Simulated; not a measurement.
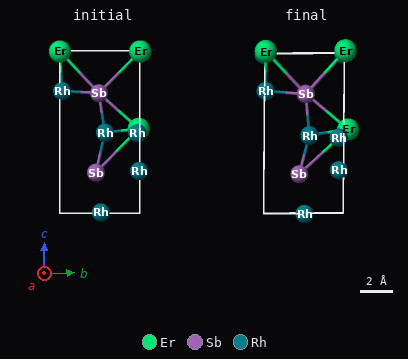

The structure of crystalline ErSbRh3 (a generated structure, set up in P1) (coarse preliminary run) before (left) and after (right) a relaxation, at one scale.

Style: ball-and-stick. Shown: the cell of the calculation, along the a axis.

These are results of DFT PBE, scalar-relativistic, plane waves, PAW; 4f electrons in the core of a trivalent norm-conserving potential, not measurements. Set-up: plane-wave cutoff 770 eV; k-point mesh 4 × 4 × 2; occupations gaussian; smearing width 0.2 eV; no spin polarisation; cell and atoms relaxed; force threshold 0.025 eV/Å; at most 60 steps.

Question: What changed between the two?

Answer: The run was cut off at its time limit before the relaxation converged, so the last structure is only a point on the way. The energy falls by 305 meV per atom in 2 geometry steps. The largest force component goes from 4.9 to 1.3 eV/Å. The pressure goes from 2.72 to 0.16 GPa. The atom that moves furthest relative to the cell is an Er atom (0.38 Å along [1 2 0]). Largest moves by element: Er 0.38 Å, Rh 0.34 Å, Sb 0.19 Å. The drawn cell changes as follows: a 4.991 → 4.911 Å (−1.6 %), b 5.146 → 5.101 Å (−0.9 %), c 10.412 → 10.256 Å (−1.5 %), α 89.9° → 89.1°, β 90.5° → 91.3°; the volume changes by −3.9 %. Some distances before and after: Er–Rh 2.181 → 2.526 Å, Rh–Rh 3.174 → 2.839 Å, Er–Rh 2.998 → 2.667 Å, Er–Sb 3.927 → 4.243 Å. Bond angles that change, for instance: Er–Rh–Er 173.0° → 150.7°, Er–Rh–Er 166.3° → 144.2°, Er–Rh–Er 170.7° → 149.3°. The space group stays P1 (No. 1).

Timing: the PBE cell relaxation behind this (10 atoms in its input) was stopped at its time limit after 9 min of wall time on one thread of Arm Neoverse V1, with a peak memory of 1.2 GiB. Launch command: `dft run input.yaml --threads 1 --pin off --max-ram 2560MiB --backend cpu --events-out ev --progress --plain --runs-dir out`. The host was shared, and the program was a development build.
